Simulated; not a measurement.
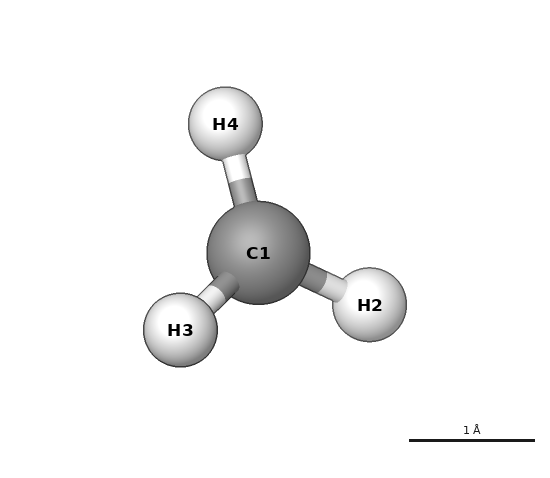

The view is orthographic, and the bar gives the scale. Charge 0, doublet. The geometry was computed by an optimisation with PBE0-D4/def2-TZVP.

Write Cartesian coordinates in Å in the frame of the picture: x to the right, y up, z towards the viewer, origin at the mean of the atomic positions.

```xyz
4
CH3
C    0.00   0.00   0.00
H    0.89  -0.41  -0.45
H   -0.62  -0.62   0.63
H   -0.26   1.03  -0.18
```

Timing: the PBE0-D4/def2-TZVP relaxation behind this (4 atoms in its input) needed 1.6 s of wall time on 4 threads of Arm Neoverse N1. The host was shared, so the time is rough. The program was a development build.
